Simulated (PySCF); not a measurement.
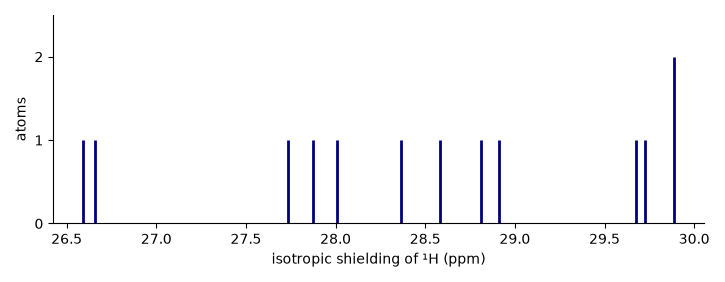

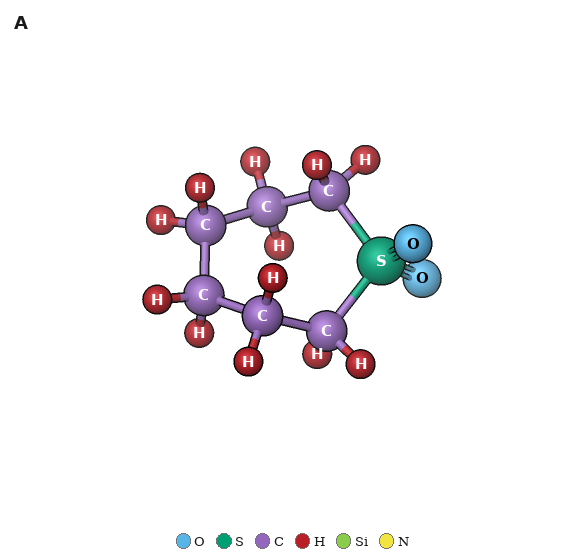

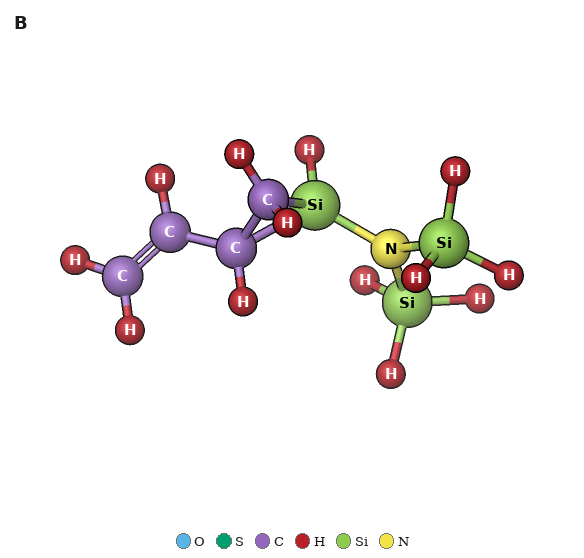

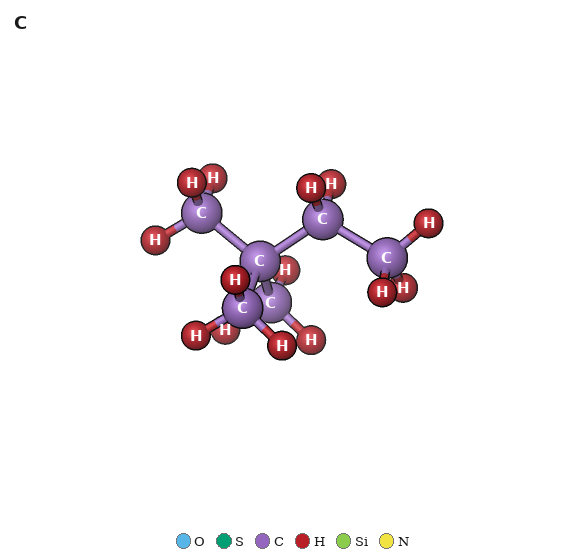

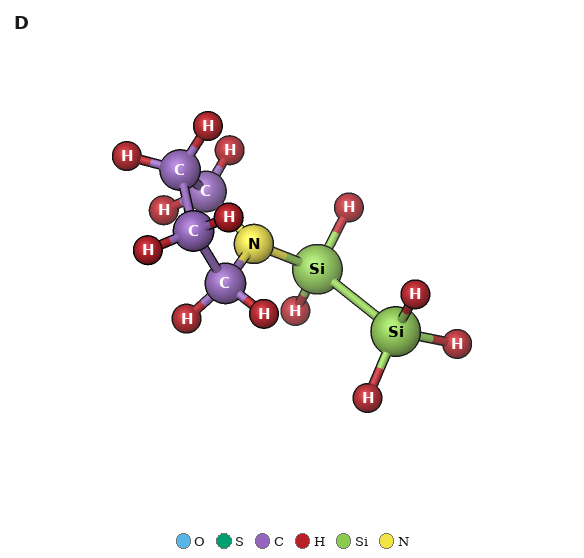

The sticks are computed shieldings of one of the molecules, for one fixed geometry (PBE0-D3(BJ)/def2-SVP) with near-equal lines merged to their mean. Low shielding means a high chemical shift. Method: GIAO ωB97X-D/pcSseg-1 NMR shielding, non-relativistic, gas phase (PySCF 2.14.0).

Which molecule gives this pattern?

D, `[SiH3][SiH2]N1CCCC1`. Its 13 H atoms give lines at 26.59, 26.66, 27.73, 27.87, 28.01, 28.37, 28.59, 28.81, 28.91, 29.68, 29.73, 29.89 (2 atoms) ppm.

Timing: 4 timed runs behind this (wB97X-D/pcSseg-1 NMR shielding; inputs of 20 to 21 atoms) took 23 to 55 s of wall time each, on one thread (processor not recorded).
